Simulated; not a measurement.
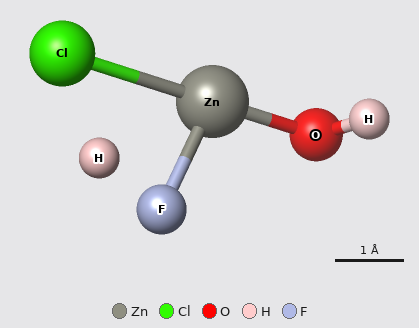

Fig. 1: The input geometry (ball-and-stick view, seen at a tilt). Sticks mark near contacts. Bond lengths as drawn: Cl–Zn 2.59 Å, F–Zn 2.00 Å, H–O 1.01 Å and O–Zn 1.79 Å.

**Run report: ZnH$_{2}$ClOF, geometry relaxation (part 1 of 2)**

ZnH$_{2}$ClOF, computed with RKS PBE0-D4/def2-SVP.

The input holds or restrains some coordinates. It belongs to a series of runs on one base structure; here: pulled along the bonds that form and break, towards end B.

### Output
```
The last accepted step is kept in [file] (removed where the run ends without a failure and the disk answers)
Engine: dft, aarch64-unknown-linux-gnu
Functional definition: PBE0
  parameter a = 0.25
  parameter kappa = 0.804
  parameter beta = 0.06672455060314922
  exchange = (1 - a)*pbe_x(kappa = kappa, mu = beta*pi^2/3) + a*exact_x
  correlation = pbe_c(beta = beta)
886 factors; integrals over basis functions are off by at most 3.2e-4 eV
mean field evaluation 1: about -65702.2074 eV, gradient 6.5e1 eV
mean field evaluation 2: about -65656.3511 eV, gradient 1.5e2 eV
mean field evaluation 4: about -65709.3192 eV, gradient 1.2e1 eV
mean field evaluation 8: about -65709.5967 eV, gradient 3.2e-1 eV
mean field evaluation 16: about -65709.5970 eV, gradient 1.6e-5 eV
mean field -65709.59704209 eV, -2414.7831517324 hartree, gradient 1.7e-5 eV, S^2 0.000000; 0 other end points of the search recorded, 0 dependent functions left out
the calculation of the forces begins
reference -65709.59707630 eV, -2414.7831529894 hartree; 33, 33 occupied and 54, 54 virtual orbitals, 886 factors
relax step   1: F+E_penalty+E_count = -65709.67817281 eV  Δ(F+E_penalty+E_count) = +0.000e0 eV  max|allowed force component| = 2.166e0 eV/Å  E_restraint = 24.98086014 eV  max|allowed force component, restraints' pulls added| = 2.676e1 eV/Å  Δτ_max = 0.0000 Å  (29 SCF iters, accepted)
  distance Zn 0 - F 4 = 2.0000 Å
  distance H 5 - Cl 1 = 1.6374 Å
  distance Zn 0 - Cl 1 = 2.5900 Å
  distance H 5 - F 4 = 1.2360 Å
these checks for a lower state are left out or cut short: starts, cluster_reference, orbital_swaps, neighbouring_geometries, increment
886 factors; integrals over basis functions are off by at most 4.1e-4 eV
mean field -65708.97414390 eV, -2414.7602606461 hartree, gradient 1.5e-5 eV, S^2 0.000000; 0 other end points of the search recorded, 0 dependent functions left out
[... from here on the field's lines of each further geometry are left out, up to the last ...]
relax step   2: F+E_penalty+E_count = -65709.05337242 eV  Δ(F+E_penalty+E_count) = +6.248e-1 eV  max|allowed force component| = 2.722e0 eV/Å  E_restraint = 10.31775530 eV  max|allowed force component, restraints' pulls added| = 1.925e1 eV/Å  Δτ_max = 0.1975 Å  (39 SCF iters, accepted)
relax step   3: F+E_penalty+E_count = -65708.89996351 eV  Δ(F+E_penalty+E_count) = +1.534e-1 eV  max|allowed force component| = 3.307e0 eV/Å  E_restraint = 2.60838964 eV  max|allowed force component, restraints' pulls added| = 8.735e0 eV/Å  Δτ_max = 0.1948 Å  (33 SCF iters, accepted)
relax step   4: F+E_penalty+E_count = -65709.13877348 eV  Δ(F+E_penalty+E_count) = -2.388e-1 eV  max|allowed force component| = 1.727e0 eV/Å  E_restraint = 0.10697866 eV  max|allowed force component, restraints' pulls added| = 1.770e0 eV/Å  Δτ_max = 0.1944 Å  (30 SCF iters, accepted)
relax step   5: F+E_penalty+E_count = -65709.49336001 eV  Δ(F+E_penalty+E_count) = -3.546e-1 eV  max|allowed force component| = 1.265e0 eV/Å  E_restraint = 0.06381303 eV  max|allowed force component, restraints' pulls added| = 2.208e0 eV/Å  Δτ_max = 0.1927 Å  (31 SCF iters, accepted)
relax step   6: F+E_penalty+E_count = -65709.70336345 eV  Δ(F+E_penalty+E_count) = -2.100e-1 eV  max|allowed force component| = 1.340e0 eV/Å  E_restraint = 0.06287684 eV  max|allowed force component, restraints' pulls added| = 1.558e0 eV/Å  Δτ_max = 0.1947 Å  (30 SCF iters, accepted)
relax step   7: F+E_penalty+E_count = -65709.86183522 eV  Δ(F+E_penalty+E_count) = -1.585e-1 eV  max|allowed force component| = 1.041e0 eV/Å  E_restraint = 0.03672859 eV  max|allowed force component, restraints' pulls added| = 3.792e-1 eV/Å  Δτ_max = 0.2000 Å  (30 SCF iters, accepted)
relax step   8: F+E_penalty+E_count = -65709.88626585 eV  Δ(F+E_penalty+E_count) = -2.443e-2 eV  max|allowed force component| = 9.699e-1 eV/Å  E_restraint = 0.03903430 eV  max|allowed force component, restraints' pulls added| = 2.279e-1 eV/Å  Δτ_max = 0.0846 Å  (31 SCF iters, accepted)
relax step   9: F+E_penalty+E_count = -65709.89322882 eV  Δ(F+E_penalty+E_count) = -6.963e-3 eV  max|allowed force component| = 1.055e0 eV/Å  E_restraint = 0.03424374 eV  max|allowed force component, restraints' pulls added| = 2.748e-1 eV/Å  Δτ_max = 0.1222 Å  (31 SCF iters, accepted)
relax step  10: F+E_penalty+E_count = -65709.79864599 eV  Δ(F+E_penalty+E_count) = +9.458e-2 eV  max|allowed force component| = 2.223e0 eV/Å  E_restraint = 0.02575770 eV  max|allowed force component, restraints' pulls added| = 2.223e0 eV/Å  Δτ_max = 0.1979 Å  (31 SCF iters, rejected (line search))
relax step  11: F+E_penalty+E_count = -65709.89667945 eV  Δ(F+E_penalty+E_count) = -3.451e-3 eV  max|allowed force component| = 1.098e0 eV/Å  E_restraint = 0.03150424 eV  max|allowed force component, restraints' pulls added| = 2.886e-2 eV/Å  Δτ_max = 0.0989 Å  (31 SCF iters, accepted)
relax step  12: F+E_penalty+E_count = -65709.89269977 eV  Δ(F+E_penalty+E_count) = +3.980e-3 eV  max|allowed force component| = 1.128e0 eV/Å  E_restraint = 0.03003349 eV  max|allowed force component, restraints' pulls added| = 6.113e-1 eV/Å  Δτ_max = 0.0986 Å  (31 SCF iters, rejected (line search))
relax step  13: F+E_penalty+E_count = -65709.89800700 eV  Δ(F+E_penalty+E_count) = -1.328e-3 eV  max|allowed force component| = 1.106e0 eV/Å  E_restraint = 0.03136369 eV  max|allowed force component, restraints' pulls added| = 9.267e-2 eV/Å  Δτ_max = 0.0477 Å  (32 SCF iters, accepted)
relax step  14: F+E_penalty+E_count = -65709.89891782 eV  Δ(F+E_penalty+E_count) = -9.108e-4 eV  max|allowed force component| = 1.115e0 eV/Å  E_restraint = 0.03098842 eV  max|allowed force component, restraints' pulls added| = 2.141e-1 eV/Å  Δτ_max = 0.0496 Å  (32 SCF iters, accepted)
relax step  15: F+E_penalty+E_count = -65709.90254156 eV  Δ(F+E_penalty+E_count) = -3.624e-3 eV  max|allowed force component| = 1.112e0 eV/Å  E_restraint = 0.03116208 eV  max|allowed force component, restraints' pulls added| = 8.464e-2 eV/Å  Δτ_max = 0.0750 Å  (31 SCF iters, accepted)
relax step  16: F+E_penalty+E_count = -65709.89619999 eV  Δ(F+E_penalty+E_count) = +6.342e-3 eV  max|allowed force component| = 1.132e0 eV/Å  E_restraint = 0.03067104 eV  max|allowed force component, restraints' pulls added| = 7.317e-1 eV/Å  Δτ_max = 0.1096 Å  (31 SCF iters, rejected (line search))
relax step  17: F+E_penalty+E_count = -65709.90419132 eV  Δ(F+E_penalty+E_count) = -1.650e-3 eV  max|allowed force component| = 1.114e0 eV/Å  E_restraint = 0.03122616 eV  max|allowed force component, restraints' pulls added| = 2.222e-1 eV/Å  Δτ_max = 0.0540 Å  (31 SCF iters, accepted)
the calculation of the forces begins
reference -65709.83375236 eV, -2414.7918506741 hartree; 33, 33 occupied and 54, 54 virtual orbitals, 886 factors
relax step  18: F+E_penalty+E_count = -65709.90718476 eV  Δ(F+E_penalty+E_count) = -2.993e-3 eV  max|allowed force component| = 1.113e0 eV/Å  E_restraint = 0.03123216 eV  max|allowed force component, restraints' pulls added| = 9.241e-2 eV/Å  Δτ_max = 0.0563 Å  (33 SCF iters, accepted)
```

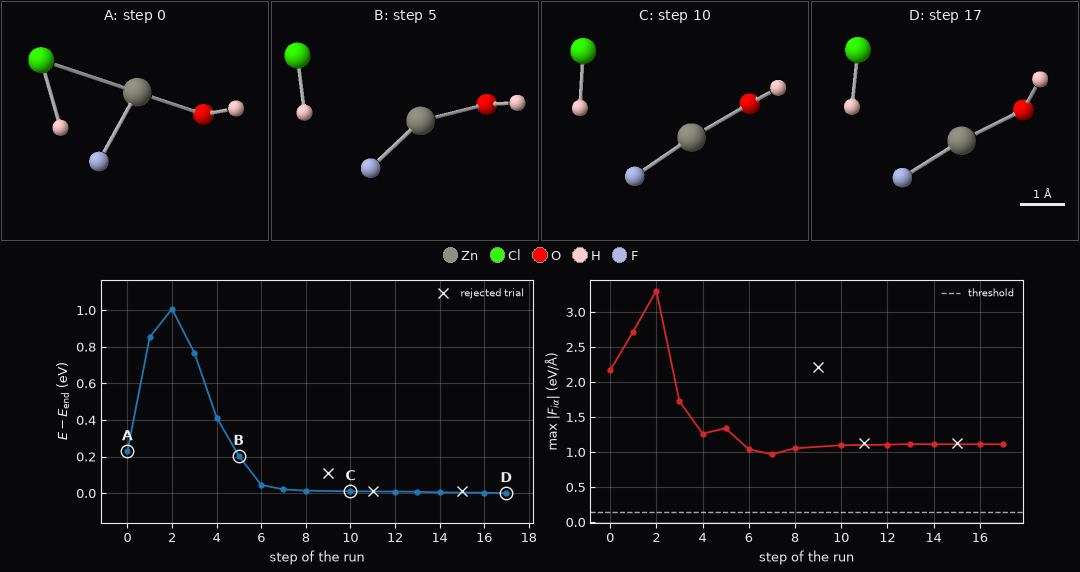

Fig. 2: Frames of the restrained relaxation (ball-and-stick view, seen at a tilt) above the curves, on which the letters mark them (the first geometry is step 0 here and step 1 in the log).

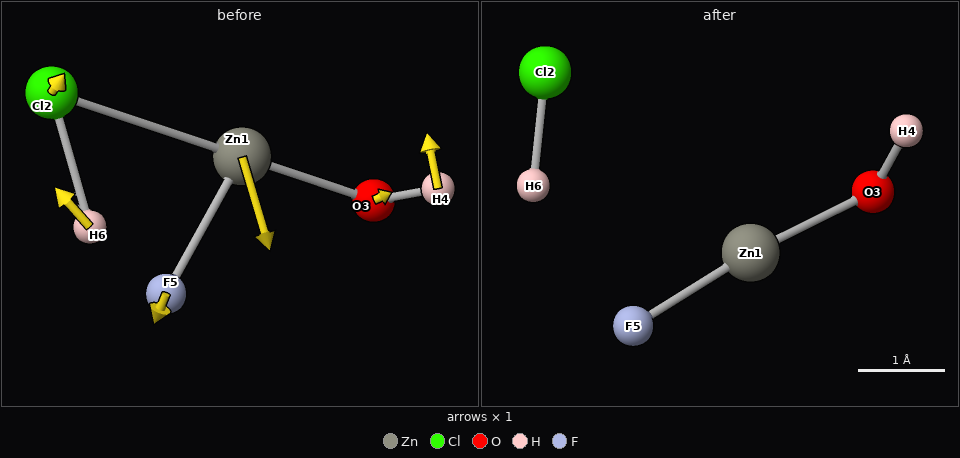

Fig. 3: Before (left) and after (right) the restrained relaxation, at one scale (ball-and-stick view, seen at a tilt). The yellow arrows give the displacements, at true length. The atom that moves furthest after the best rigid fit is Zn1 (1.18 Å). Largest moves by element: Zn 1.18 Å, H 0.70 Å, F 0.44 Å, Cl 0.33 Å, O 0.25 Å. Among the contacts that change: Zn1–Cl2 2.590 → 3.435 Å, Cl2–H6 1.637 → 1.334 Å, Zn1–F5 2.000 → 1.726 Å, O3–H4 1.010 → 0.965 Å. Bonds break: Zn1–Cl2 (2.59 → 3.44 Å). Among the angles that change: O3–Zn1–F5 108.4° → 173.3°, Zn1–O3–H4 109.5° → 114.2°. The energy falls by 0.229 eV in 17 geometry steps. Largest force component: 2.2 eV/Å at the start, 1.1 eV/Å at the end. The line search rejected the trial steps at points 9, 11, 15 (counted from 0) and went back. (Atoms are counted from 1 in the order of the input.)

```
  distance Zn 0 - F 4 = 1.7259 Å
  distance H 5 - Cl 1 = 1.3337 Å
  distance Zn 0 - Cl 1 = 3.4351 Å
  distance H 5 - F 4 = 2.1116 Å
886 factors; integrals over basis functions are off by at most 1.1e-3 eV
mean field -65709.83371465 eV, -2414.7918492883 hartree, gradient 8.5e-6 eV, S^2 0.000000; 1 other end points of the search recorded, 0 dependent functions left out
the calculation of the forces begins
reference -65709.83375236 eV, -2414.7918506741 hartree; 33, 33 occupied and 54, 54 virtual orbitals, 886 factors
Total energy: -65709.90722247 eV, -2414.7945506511 hartree
Atom 0 at    -0.987840    -0.165254    -0.613056 Å, force     0.621762    -0.023099    -0.389372 eV/Å
Atom 1 at     0.234298    -0.216769     2.596828 Å, force    -1.112926     0.057327    -0.371508 eV/Å
Atom 2 at     0.167857    -0.124597    -1.939787 Å, force     0.073422    -0.092411     0.003057 eV/Å
Atom 3 at     0.894173    -0.753449    -1.850639 Å, force    -0.074277     0.088215    -0.000865 eV/Å
Atom 4 at    -2.248200    -0.106949     0.564609 Å, force    -0.431083     0.026434     0.737206 eV/Å
Atom 5 at    -1.067088    -0.141882     2.314646 Å, force     0.923102    -0.056467     0.021481 eV/Å
Dipole moment:     0.049133    -0.217478    -0.099084 e Å
```

### Trajectory as extended XYZ (Å, eV, eV/Å), 18 frames, from step=1 to step=18
```
6
Properties=species:S:1:pos:R:3:forces:R:3 step=1 energy=-65709.67817
Zn    0.0000    0.0000    0.0000   -0.9219  -0.1856   1.0942
Cl    0.0000    0.0000    2.5900   -0.3705  -0.0561  -1.4920
O     0.0000    0.0000   -1.7900    1.0163  -1.8269  -0.6786
H     0.2547   -0.9174   -2.1271   -0.4697   1.9036   0.6010
F    -1.8675   -0.3387    0.6306    0.9441   0.1978   2.1658
H    -1.3940   -0.2528    1.7691   -0.1982  -0.0329  -1.6905
6
Properties=species:S:1:pos:R:3:forces:R:3 step=2 energy=-65709.05337
Zn   -0.0808   -0.0128   -0.1395   -1.6102  -0.1355   2.7218
Cl   -0.0524   -0.0093    2.7802   -1.6098  -0.2898  -1.9955
O     0.0090   -0.0061   -1.8496    1.1002  -0.8211  -2.2674
H     0.2544   -0.9123   -2.1312   -0.1367   0.7992  -0.1226
F    -1.8466   -0.3344    0.4968    1.0738   0.2286   1.5849
H    -1.2904   -0.2339    1.9159    1.1825   0.2186   0.0788
6
Properties=species:S:1:pos:R:3:forces:R:3 step=3 energy=-65708.89996
Zn   -0.1623   -0.0225   -0.2364   -1.4007   0.0304   3.2605
Cl   -0.0880   -0.0161    2.9036   -1.4242  -0.2572  -1.5450
O     0.0303   -0.0092   -1.8998    1.3515   0.0597  -3.3072
H     0.2561   -0.9109   -2.1414    0.1476  -0.1187  -0.5710
F    -1.8367   -0.3316    0.3557    0.1652   0.0724   1.5134
H    -1.2064   -0.2187    2.0909    1.1605   0.2133   0.6493
6
Properties=species:S:1:pos:R:3:forces:R:3 step=4 energy=-65709.13877
Zn   -0.2808   -0.0118   -0.3383   -0.2564   0.1828   0.9277
Cl   -0.1015   -0.0196    3.0391   -0.5889  -0.1005  -0.7469
O     0.1207   -0.0066   -2.0070    1.2233   0.1968  -1.6255
H     0.2786   -0.9305   -2.2119    0.1941  -0.2295  -0.5010
F    -1.8531   -0.3274    0.3087   -0.9710  -0.1199   1.7272
H    -1.1707   -0.2130    2.2820    0.3989   0.0703   0.2184
6
Properties=species:S:1:pos:R:3:forces:R:3 step=5 energy=-65709.49336
Zn   -0.3827   -0.0313   -0.4271   -0.7353  -0.0693   0.1032
Cl   -0.0523   -0.0113    3.0147   -1.2653  -0.2418  -0.7774
O     0.2131   -0.0136   -2.0802    0.6779  -0.0200  -0.2886
H     0.3735   -0.9354   -2.3131    0.1462   0.0229  -0.2638
F    -1.9002   -0.2828    0.4260   -0.0270   0.0602   0.9450
H    -1.2582   -0.2344    2.4523    1.2036   0.2480   0.2816
6
Properties=species:S:1:pos:R:3:forces:R:3 step=6 energy=-65709.70336
Zn   -0.5514   -0.1180   -0.4711    0.2191   0.0631  -1.0567
Cl    0.0019   -0.0100    2.9614   -1.3404  -0.2498  -0.6376
O     0.3252   -0.0073   -2.0493   -0.0937  -0.3751   0.7506
H     0.4589   -0.9118   -2.3753    0.0582   0.3132   0.0078
F    -1.9935   -0.2419    0.5067   -0.1218  -0.0098   0.7318
H    -1.2479   -0.2199    2.5002    1.2785   0.2584   0.2040
```

Timing: the PBE0-D4/def2-SVP relaxation behind this (6 atoms in its input) took 38 s (wall time) on 2 threads of Arm Neoverse V1, with a peak memory of 0.18 GiB. Launch command: `dft run input.yaml --threads 2 --pin off --max-ram 3072MiB --backend cpu --events-out ev --progress --plain --runs-dir out`. The host was shared, so the time is rough. The program was a development build.
